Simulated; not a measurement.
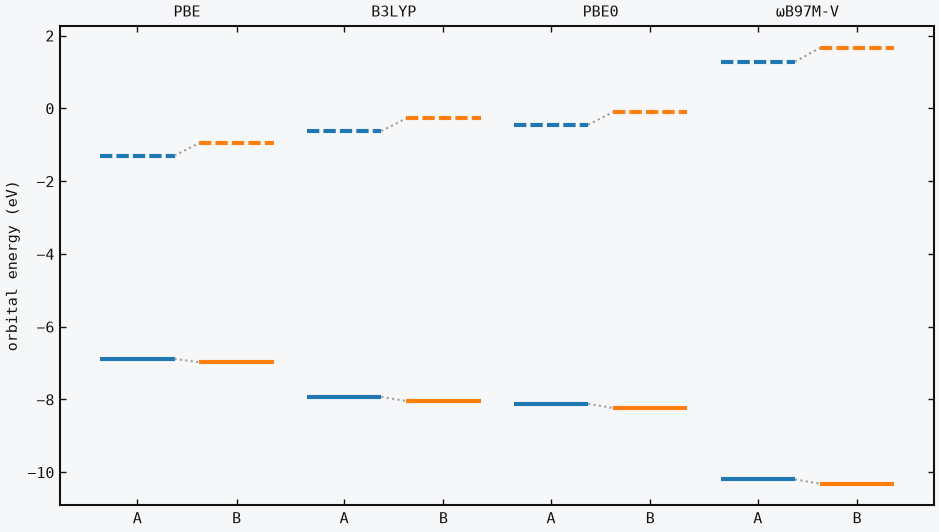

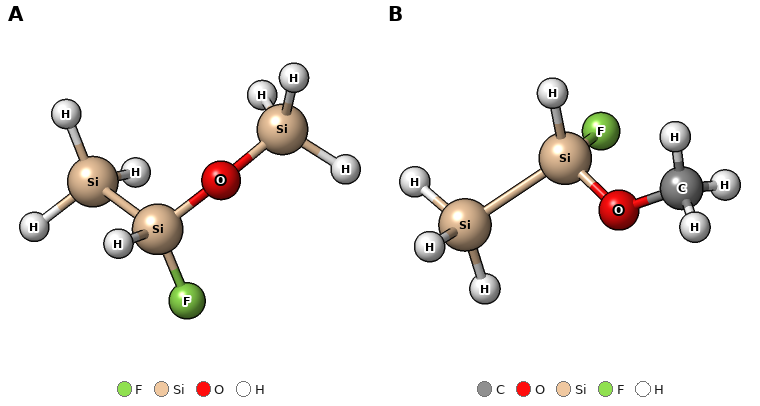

One change: A, Si₃H₇OF (SMILES F[Si@H]([SiH3])O[SiH3]), becomes B, CH₇FOSi₂ (SMILES CO[Si@@H](F)[SiH3]). SiH₃ on O is replaced by CH₃. HOMO (solid) and LUMO (dashed) computed in def2-TZVPP at PBE0-D4/def2-TZVP geometries, both minima by their frequencies, gas phase. Empty levels above zero depend strongly on the basis.

What does the change do to HOMO and LUMO?

Answer. PBE: the HOMO falls by 0.09 eV, the LUMO rises by 0.35 eV, and the separation goes from 5.59 to 6.03 eV. B3LYP: the HOMO falls by 0.11 eV, the LUMO rises by 0.35 eV, and the separation goes from 7.30 to 7.77 eV. PBE0: the HOMO falls by 0.12 eV, the LUMO rises by 0.35 eV, and the separation goes from 7.67 to 8.14 eV. ωB97M-V: the HOMO falls by 0.12 eV, the LUMO rises by 0.38 eV, and the separation goes from 11.48 to 11.98 eV.

Do the functionals agree on the effect?

Answer. They agree on the direction for both levels; the HOMO shift lies between −0.12 and −0.09 eV and the LUMO shift between 0.35 and 0.38 eV, while the separations themselves differ by up to 6.0 eV between functionals.

Caveats: one conformer of each flexible molecule.
